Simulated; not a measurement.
# Cu2IF (built on the sites of a database entry of CuI): phonon inputs changed

Aim: a phonon run on Cu2IF (built on the sites of a database entry of CuI) at the usual settings, then tests of other inputs against it.

Calculated with an electronic-structure code; DFT PBEsol, scalar-relativistic, plane waves, PAW.

The structure was built from a prototype and need not be the compound's stable phase.

## 1. The starting structure

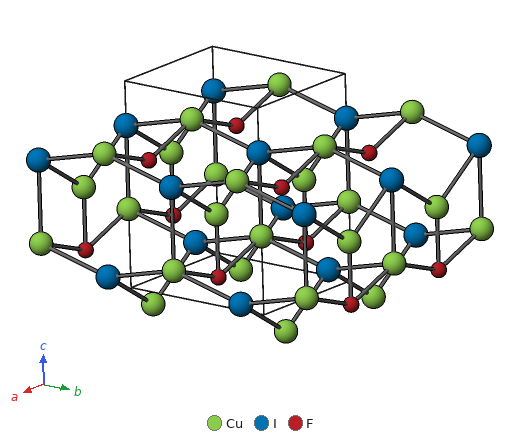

The starting structure, seen from a free direction (copper green, iodine blue, fluorine red). 2×2×1 cells are drawn. This picture shows the conventional cell, with its axes. Some periodic images of atoms are drawn too.

## 2. Modes at Γ

The cell comes from relaxations at this level that are not shown. The zone centre is the only wavevector solved here; it holds the modes that light can see, as far as symmetry allows. The response to a homogeneous field gives the Born charges and the dielectric tensor.

input.yaml reads:

```yaml
crystal:
  lattice:
    - [2.5783098315, -3.2819250797, 0.0]
    - [2.5783098315, 3.2819250797, 0.0]
    - [0.0, 0.0, 4.2670390829]
  atoms:
    - { symbol: Cu, position: [0.3804198733, 0.6195801267, 0.75] }
    - { symbol: Cu, position: [0.5697015661, 0.4302984339, 0.25] }
    - { symbol: I, position: [0.7843298034, 0.2156701966, 0.75] }
    - { symbol: F, position: [0.2655487573, 0.7344512427, 0.25] }
kpoints:
  mp_grid: { grid: [8, 8, 8] }
hamiltonian:
  xc: pbesol
scf:
  occupations: { method: fixed }
output:
  eigenvalues: true
phonons:
  method: dfpt
  dielectric: true
  rigid_motions: translations
```

Run with:

```sh
$ dft run input.yaml --threads 8 --pin off --max-ram 14336MiB --backend cpu --events-out ev --progress --plain --runs-dir out
```

Numbers of over 12 decimals in the logs are rounded to 6 here.

Log:

```text
Engine: dft, aarch64-unknown-linux-gnu
Pseudopotentials: kind: paw
Pseudopotential: Cu, paw, valence charge 19, recommended cutoff 420 eV (normal), Cu.paw
Pseudopotential: I, paw, valence charge 17, recommended cutoff 420 eV (normal), I.paw
Pseudopotential: F, paw, valence charge 7, recommended cutoff 420 eV (normal), F.paw
Functional definition: PBEsol
  exchange = pbesol_x
  correlation = pbesol_c
Crystal: 4 atoms, lattice volume = 72.214 Å³
Basis set: ecut = 420 eV, 1377 PW (Γ), exchange–correlation on 60×60×60 points (8 copies of the dense FFT grid, shifted against one another)
Bands: 38, of which v1, the nominal top of the filled ones, is band 31 counted from 1 (30 counted from 0)
Symmetry: 4 space group operations
k-points: 260 of 512 (irreducible under 1 space group operation, time reversal used)
Non-local potential: Cu, projectors of the file, l = 0: 3, l = 1: 2, l = 2: 3, l = 3: 1
Non-local potential: I, projectors of the file, l = 0: 2, l = 1: 2, l = 2: 2, l = 3: 2
Non-local potential: F, projectors of the file, l = 0: 2, l = 1: 2, l = 2: 1
PAW form: soft (Blöchl's): semilocal exchange-correlation on the pseudo side does not see the compensation charge
PAW frozen core: Cu, regenerated for the run's functional, and the local potential with it (the file was generated under x = pbe(κ = 0.804, μ = 0.219515), c = pbe(β = 0.066725))
PAW frozen core: I, regenerated for the run's functional, and the local potential with it (the file was generated under x = pbe(κ = 0.804, μ = 0.219515), c = pbe(β = 0.066725))
PAW frozen core: F, regenerated for the run's functional, and the local potential with it (the file was generated under x = pbe(κ = 0.804, μ = 0.219515), c = pbe(β = 0.066725))
PAW one-centre angular grid: Cu, 590 points (default); XC on 64 Gauss nodes
PAW one-centre angular grid: I, 590 points (default); XC on 64 Gauss nodes
PAW one-centre angular grid: F, 110 points (default); XC on 64 Gauss nodes
Initial density: superposition of atomic densities (neutral atoms: chi_scale 0, normalization atom), corrected by the library's trained network
Initial wavefunctions: pseudopotential atomic-orbital guess
Functional: x = pbesol(κ = 0.804, μ = 0.123457), c = pbesol(β = 0.046)
SCF iter   1: F=—  HF=-21409.165578 eV  |F-HF|=—  |Δ(HF+E_count)|=         —  Δρ=1.47e-2  dr2=9.33e-2  ethr=1.77e-3  ⟨swp⟩=5.0  Hψ=34896  notcnv=0  defer=1289
preconditioner: auto → Resta (q_TF=auto, 2.660 Å⁻¹)  ε∞=7.4  [insulator: Δε(μ)=0.444 eV  Ē_g=10.372 eV  n_scr=22 (ndim 8)  ℏωp=26.2 eV  f_vac=0.125  ε∞_Penn≈7.4]
SCF iter   2: F=—  HF=-21409.150107 eV  |F-HF|=—  |Δ(HF+E_count)|=   1.55e-2  Δρ=7.35e-3  dr2=2.47e-2  ethr=1.50e-4  ⟨swp⟩=2.0  Hψ=19964  notcnv=0  defer=1297
SCF iter   3: F=—  HF=-21409.142776 eV  |F-HF|=—  |Δ(HF+E_count)|=   7.33e-3  Δρ=3.08e-3  dr2=5.54e-3  ethr=3.98e-5  ⟨swp⟩=2.0  Hψ=17650  notcnv=0  defer=1299
SCF iter   4: F=—  HF=-21409.141989 eV  |F-HF|=—  |Δ(HF+E_count)|=   7.87e-4  Δρ=1.10e-3  dr2=1.15e-3  ethr=8.94e-6  ⟨swp⟩=2.0  Hψ=12171  notcnv=0  defer=1300
SCF iter   5: F=—  HF=-21409.141925 eV  |F-HF|=—  |Δ(HF+E_count)|=   6.36e-5  Δρ=7.97e-4  dr2=3.18e-4  ethr=1.85e-6  ⟨swp⟩=2.0  Hψ=14294  notcnv=0  defer=1300
SCF iter   6: F=—  HF=-21409.141890 eV  |F-HF|=—  |Δ(HF+E_count)|=   3.50e-5  Δρ=3.80e-4  dr2=1.05e-4  ethr=5.13e-7  ⟨swp⟩=2.0  Hψ=17183  notcnv=0  defer=1292
SCF iter   7: F=—  HF=-21409.141918 eV  |F-HF|=—  |Δ(HF+E_count)|=   2.76e-5  Δρ=1.34e-4  dr2=1.54e-5  ethr=1.70e-7  ⟨swp⟩=2.4  Hψ=13283  notcnv=0  defer=1243
SCF iter   8: F=—  HF=-21409.141923 eV  |F-HF|=—  |Δ(HF+E_count)|=   5.28e-6  Δρ=5.08e-5  dr2=2.42e-6  ethr=2.48e-8  ⟨swp⟩=2.0  Hψ=13404  notcnv=0  defer=1211
SCF iter   9: F=—  HF=-21409.141916 eV  |F-HF|=—  |Δ(HF+E_count)|=   7.14e-6  Δρ=1.13e-5  dr2=1.59e-7  ethr=3.91e-9  ⟨swp⟩=2.0  Hψ=13790  notcnv=0  defer=1202
SCF iter  10: F=—  HF=-21409.141916 eV  |F-HF|=—  |Δ(HF+E_count)|=   1.06e-7  Δρ=8.15e-6  dr2=4.35e-8  ethr=2.57e-10  ⟨swp⟩=2.0  Hψ=13615  notcnv=0  defer=1202
[...]
SCF iter  12: F=—  HF=-21409.141916 eV  |F-HF|=—  |Δ(HF+E_count)|=  4.80e-10  Δρ=1.30e-6  dr2=9.10e-10  ethr=1.35e-11  ⟨swp⟩=2.0  Hψ=14034  notcnv=0  defer=1199
SCF iter  13: F=—  HF=-21409.141916 eV  |F-HF|=—  |Δ(HF+E_count)|=  1.86e-10  Δρ=4.37e-7  dr2=1.22e-10  ethr=1.47e-12  ⟨swp⟩=2.0  Hψ=12858  notcnv=0  defer=1200
SCF iter  14: F=-21409.141916 eV  HF=-21409.141916 eV  |F-HF|=1.09e-11  |Δ(HF+E_count)|=  4.00e-11  Δρ=1.58e-7  dr2=1.22e-11  ethr=1.00e-12  ⟨swp⟩=13.8  Hψ=64186  notcnv=0
SCF 1 converged in 14 iterations: F = -21409.141916 eV  dr2 = 1.22e-11
  greatest PAW one-centre occupation: 1.000 electrons in one spin orbital (limit 2), on the Cu atom at site 0 (counted from 0), in its partial waves of l = 0
NSCF: frozen V_eff on 2 k-points
DFPT response loops at Γ: preconditioner auto → Resta (q_TF=auto, 2.660 Å⁻¹)  ε∞=10.8 (no band partly filled); β = 1.00, the filter's whole step (`scf.mixing.beta` (0.50) is not read by the response loops at its default; to damp them type it under 1.00, their step now; it binds the ground state too); Broyden in place of MSR1
── the response to a field inside a basis, on 10×10×10 k-points: an SCF that follows is theirs, and a resumed run solves both again ──
Bands: 32, of which v1, the nominal top of the filled ones, is band 31 counted from 1 (30 counted from 0)
k-points: 150 of 1000 (time reversal used)
Initial density: handed on by an earlier stage of this run
Initial wavefunctions: pseudopotential atomic-orbital guess (no wavefunctions were taken with the density)
Eigensolver: Dense (150 Hₖ)
SCF iter   1: F=—  HF=-21409.130576 eV  |F-HF|=—  |Δ(HF+E_count)|=         —  Δρ=3.60e-4  dr2=2.09e-5  ethr=1.00e-1
preconditioner: auto → Resta (q_TF=auto, 2.660 Å⁻¹)  ε∞=15.5  [insulator: Δε(μ)=0.759 eV  Ē_g=6.878 eV  n_scr=22 (ndim 8)  ℏωp=26.2 eV  f_vac=0.117  ε∞_Penn≈15.5]
SCF iter   2: F=—  HF=-21409.130581 eV  |F-HF|=—  |Δ(HF+E_count)|=   4.97e-6  Δρ=3.56e-4  dr2=5.66e-5  ethr=3.36e-8
SCF iter   3: F=—  HF=-21409.130582 eV  |F-HF|=—  |Δ(HF+E_count)|=   1.92e-7  Δρ=1.67e-4  dr2=6.92e-6  ethr=3.36e-8
SCF iter   4: F=—  HF=-21409.130576 eV  |F-HF|=—  |Δ(HF+E_count)|=   6.01e-6  Δρ=4.51e-5  dr2=8.99e-7  ethr=1.12e-8
SCF iter   5: F=—  HF=-21409.130576 eV  |F-HF|=—  |Δ(HF+E_count)|=   1.01e-7  Δρ=1.78e-5  dr2=8.54e-8  ethr=1.45e-9
SCF iter   6: F=—  HF=-21409.130576 eV  |F-HF|=—  |Δ(HF+E_count)|=   2.54e-7  Δρ=2.81e-5  dr2=3.35e-7  ethr=1.38e-10  recentre
SCF iter   7: F=-21409.130576 eV  HF=-21409.130576 eV  |F-HF|=1.04e-8  |Δ(HF+E_count)|=   6.54e-8  Δρ=6.43e-6  dr2=1.88e-8  ethr=1.38e-10
SCF 1 converged in 7 iterations: F = -21409.130576 eV  dr2 = 1.88e-8
DFPT response loops at Γ: preconditioner auto → Resta (q_TF=auto, 2.660 Å⁻¹)  ε∞=8.9 (no band partly filled); β = 1.00, the filter's whole step (`scf.mixing.beta` (0.50) is not read by the response loops at its default; to damp them type it under 1.00, their step now; it binds the ground state too); Broyden in place of MSR1
WARN: field response: ε∞ stands inside a basis, on 10×10×10 points; the force constants stand on the 8×8×8 k-mesh, whose period is 12.57 times the interband length at k = (0.0000, 0.0000, 0.0000), direct gap 0.731 eV, under 14: take them and everything formed from them as unconverged, and compare with a denser kpoints.mp_grid
SCF converged after 14 iterations
Free energy (F): -21409.141916 eV
Harris-Foulkes:  -21409.141916 eV  (|F-HF|=1.09e-11)
Internal energy: -21409.141916 eV  (E = F + TS)
E sigma→0 (E₀):  -21409.141916 eV
Fermi energy:    9.558664 eV
--- Per-component energies (eV) ---
  E_band       = -1295.371698
  E_kinetic    = 996.666068
  E_local      = -13085.473852  (includes V_loc(G=0)·N_el)
  E_nonlocal   = 798.083954
  E_hartree    = 5939.262152
  E_xc         = -379.326068
  E_vxc        = -454.720866  (∫ρ·V_xc dr)
  E_paw        = -8208.220668  (= ΣΔE_a)
  E_vpaw       = -1428.454124  (= ΣTr[D̂ρ^β])
  E_aug_tail   = 0.002730  (compensation charges beyond the density's cutoff)
  E_ewald      = -7471.003221
  E_core_change = 0.866989  (= ΣΔE_core)
  E_smearing   = -0.000000  (= −TS)
  E_closure    = -0.000000  (closes the sum)
  Σ components = -21409.141916   (vs F -21409.141916, Δ=0.00e0)
--- Band table (eV; the first three rows and the last of 260) ---
  k-point 0: bands = [... 27 lower, 8.2034, 8.6380, 8.9841, 9.3434, 10.0749, 12.1705, 13.0061, 16.0713, ... 3 higher]
  k-point 1: bands = [... 27 lower, 8.2157, 8.6120, 8.8038, 9.2899, 10.3485, 12.7193, 13.1492, 16.1794, ... 3 higher]
  k-point 2: bands = [... 27 lower, 8.2700, 8.5427, 8.5770, 9.1469, 10.9488, 13.5720, 13.8845, 16.0779, ... 3 higher]
  k-point 259: bands = [... 27 lower, 8.2081, 8.4595, 8.4965, 8.5960, 12.1482, 12.2030, 14.4329, 17.1697, ... 3 higher]
--- Phonons (Γ-DFPT): 12 representative perturbations + reference, on 260 of 512 k-points (Σ response iterations 45) ---
  k mesh reduced under 1 symmetry operation, with k and −k counted as one. Each operation leaves every solved perturbation unchanged. A smaller set is not considered because the run solves the response to a homogeneous field
  ASR residual: 9.310e-5 → 0.000e0 eV/Å²; symmetrization residual: 7.782e-6 eV/Å²
  ASR residual per site (eV/Å²): 9.31e-5 3.64e-5 3.76e-5 4.00e-5
  Γ frequencies (cm⁻¹): 0.00 0.00 0.00 31.08 34.49 86.96 116.55 118.99 133.14 152.42 208.69 306.10
  ε∞ (high-frequency dielectric tensor):
        7.003789     0.000000    -0.000000
        0.000000     6.692107     0.000000
       -0.000000     0.000000     6.811387
  ε⁰ (static dielectric tensor: ions relaxed, cell fixed):
       25.388156    -0.000000     0.000000
       -0.000000     8.485690    -0.000000
        0.000000    -0.000000   151.694993
  ε⁰ − ε∞ (ionic part):
       18.384367    -0.000000     0.000000
       -0.000000     1.793583    -0.000000
        0.000000    -0.000000   144.883605
  softest optical mode at Γ: 31.08 cm⁻¹; the repairs (sum rule, projections) moved no ω² at Γ by more than (1.38 cm⁻¹)²
  Born effective charges Z* (e; rows j = field, columns β = displacement):
    site 0:
         1.32202   -0.00000   -0.00000
        -0.00000    1.03381    0.00000
        -0.00000    0.00000    1.48835
    site 1:
         0.57641    0.00000   -0.00000
         0.00000    1.15429    0.00000
        -0.00000    0.00000    0.83749
    site 2:
        -0.59577   -0.00000    0.00000
        -0.00000   -0.80145   -0.00000
         0.00000   -0.00000   -0.43572
    site 3:
        -1.30266    0.00000    0.00000
         0.00000   -1.38665    0.00000
         0.00000    0.00000   -1.89011
  Z* charge neutrality: 1.796e-3 e pre-enforcement
  solved inside a basis spanned on kpoints, on 10×10×10 k-points, its susceptibility summed on 12×12×12: ε∞ is read to err by 2.9e-2, Z* by 2.2e-2 e (field_mesh: kpoints solves on kpoints); Z* is corrected for what the basis lacks
  optical modes at Γ without the LO–TO term, one row a degenerate level:
      ω (cm⁻¹)  modes    IR ((D/Å)²/amu)
         31.08      1             4.7146
         34.49      1             0.3565
         86.96      1             2.4011
        116.55      1             0.1539
        118.99      1             0.2863
        133.14      1             0.1770
        152.42      1             0.1227
        208.69      1             0.5632
        306.10      1             2.8603
  optical modes at Γ + LO–TO along q̂ = [1.0000, 0.0000, 0.0000]:
      ω (cm⁻¹)  modes    IR ((D/Å)²/amu)
         31.08      1             4.7146
         41.64      1             0.0441
        116.55      1             0.1539
        118.99      1             0.2863
        132.93      1             1.9536
        133.14      1             0.1770
        157.24      1             0.8826
        208.69      1             0.5632
        306.10      1             2.8603
  optical modes at Γ + LO–TO along q̂ = [0.0000, 1.0000, 0.0000]:
      ω (cm⁻¹)  modes    IR ((D/Å)²/amu)
         31.08      1             4.7146
[...]
152.42      1             0.1227
        208.69      1             0.5632
        326.51      1             2.9834
  optical modes at Γ + LO–TO along q̂ = [0.0000, 0.0000, 1.0000]:
      ω (cm⁻¹)  modes    IR ((D/Å)²/amu)
         34.49      1             0.3565
         86.96      1             2.4011
        112.25      1             0.2735
        118.99      1             0.2863
        133.14      1             0.1770
        145.02      1             3.4103
        152.42      1             0.1227
        219.14      1             1.7479
        306.10      1             2.8603
```

It took 3.4 min on 8 threads of Arm Neoverse V2, shared host; peak memory 3.1 GiB; 25 min of CPU time.

In the SCF lines HF is the Harris–Foulkes energy and dr2 the Hartree energy of the density residual, in eV; the loop may stop once dr2 is under the threshold and the program's other checks hold. Hψ counts applications of the Hamiltonian.

Numbers from this step:

```
gap on the k-mesh                                       : 0.5162 eV
volume per atom                                         : 18.05 Å³
sum-rule residual before enforcement                    : 9.31e-5 eV/Å²
miss of the charge sum rule                             : 0.001796 e
estimated error of the dielectric tensor                : 0.02915
estimated error of the Born charges                     : 0.02175 e
point group                                             : mm2
highest optical mode at the zone centre (no LO-TO term) : 306.1 cm⁻¹
lowest optical zone-centre mode                         : 31.08 cm⁻¹
mean high-frequency dielectric constant                 : 6.836
largest Born charge (third of the trace)                : -1.526 e
mean static dielectric constant                         : 61.86
top of the zone-centre spectrum with the field          : 326.5 cm⁻¹
```

Without the LO-TO term. Patterns of degenerate modes are one choice out of their space. Modes at Γ, with each element's share of the kinetic energy:

```csv
mode,frequency (cm⁻¹),symmetry,Cu %,I %,F %
1,0.0,acoustic,47,46,7
2,0.0,acoustic,47,46,7
3,0.0,acoustic,47,46,7
4,31.1,B1,36,9,55
5,34.5,B2,80,13,7
6,87.0,B2,50,3,47
7,116.5,B1,43,33,24
8,119.0,A1,93,3,3
9,133.1,A1,43,50,7
10,152.4,B2,23,37,39
11,208.7,B1,75,11,14
12,306.1,A1,17,0,83
```

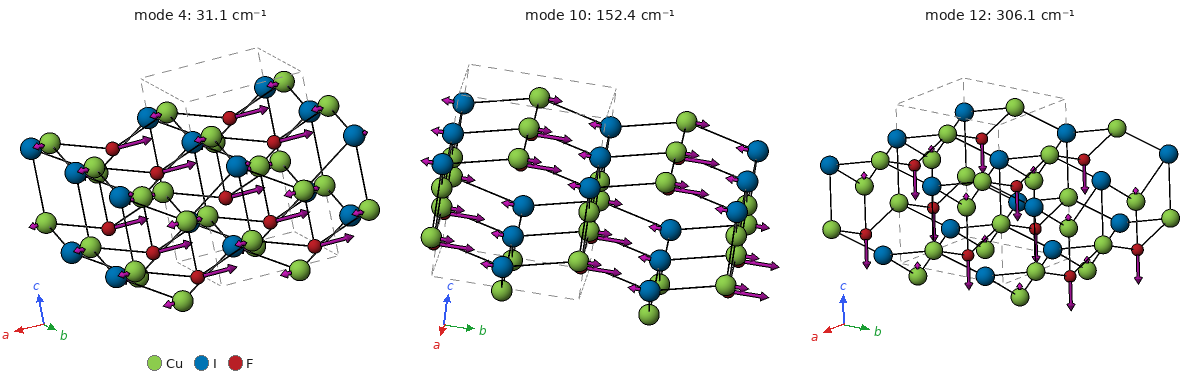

Displacement patterns of modes 4, 10 and 12 at Γ; arrows are exaggerated. 2×2×1 conventional cells are drawn. Some periodic images of atoms are drawn too.

Before it was imposed, the acoustic sum rule was missed by 9.3e-5 eV/Å² and the charge sum rule by 0.0018 e. Small misses are needed for a sound result but don't prove that mesh and cutoff are converged. The lowest optical mode is real, 31.1 cm⁻¹.

The log warns of the k mesh: “the force constants stand on the 8×8×8 k-mesh, whose period is 12.57 times the interband length at k = (0.0000, 0.0000, 0.0000), direct gap 0.731 eV, under 14: take them and everything formed from them as unconverged”.

## 3. Test: Raman on, field off

The change under test: Raman on, field off. Against the base run the input also has a cap on SCF iterations.

Changes to input.yaml since step 2:

```diff
@@ -16,2 +16,3 @@
   occupations: { method: fixed }
+  max_iter: 60
 output:
@@ -20,3 +21,3 @@
   method: dfpt
-  dielectric: true
-  rigid_motions: translations
+  dielectric: false
+  raman: true
```

Log:

```text
Error: invalid value for `phonons.raman`: set without dielectric: true under method: dfpt — Raman tensors are formed of the response to a field; remove raman, or set dielectric: true
```

It took 0.02 s on 8 threads; peak memory 0.031 GiB.

The input was rejected at the start.

The program's message: “Error: invalid value for `phonons.raman`: set without dielectric: true under method: dfpt — Raman tensors are formed of the response to a field; remove raman, or set dielectric: true”

The fault put into the input: Raman tensors without the field response.

[end of part 1 of 2]

[Logs are printed without paths, hosts, clocks, repeated set-up lines and the standing remarks that a program may print on its own settings, such as how far it seeks lower states.]

[Hosts, paths, dates, database ids (printed as entryN), source tags and the programs' standing remarks are cut or masked in the printed files.]
